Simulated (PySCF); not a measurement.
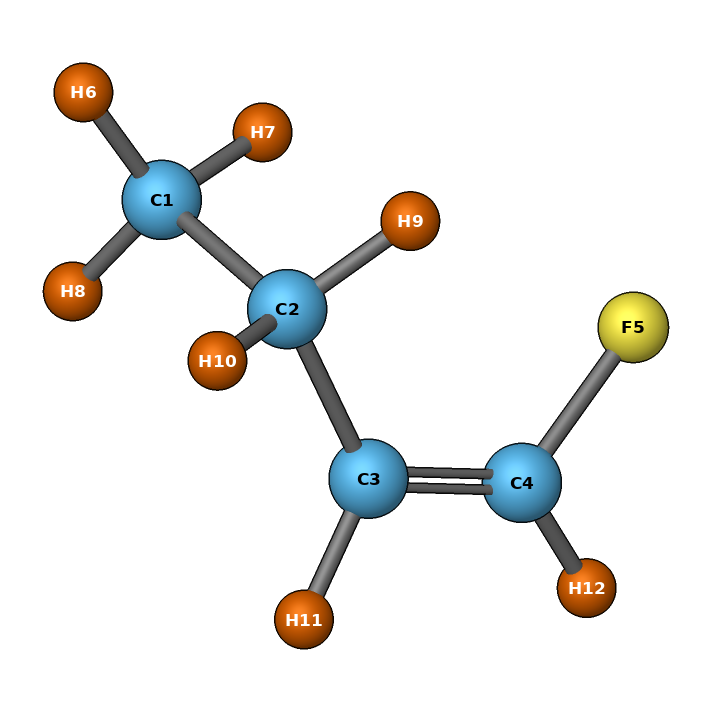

The questions are on isotropic NMR shieldings of the H atoms. Geometry: a frame of a GFN2-xTB molecular-dynamics simulation, not a minimum. Level of theory: GIAO PBE0/pcSseg-1 NMR shielding, non-relativistic, gas phase (PySCF 2.14.0).

Q: Which H atom is the most shielded (lowest chemical shift)?

A: H8 (31.93 ppm).

Q: Which H atom is the least shielded (highest chemical shift)?

A: H12 (25.26 ppm).

Q: How wide is the range of H shifts?

A: 6.67 ppm.

Give the isotropic NMR shieldings of the H atoms atom by atom.

```json
{"atom": "H6", "σ (ppm)": "31.33"}
{"atom": "H7", "σ (ppm)": "29.81"}
{"atom": "H8", "σ (ppm)": "31.93"}
{"atom": "H9", "σ (ppm)": "29.02"}
{"atom": "H10", "σ (ppm)": "30.80"}
{"atom": "H11", "σ (ppm)": "26.36"}
{"atom": "H12", "σ (ppm)": "25.26"}
```

Time and hardware: the PBE0/pcSseg-1 NMR shielding run behind this (12 atoms in its input) took 20 s (wall time) on one thread (processor not recorded).
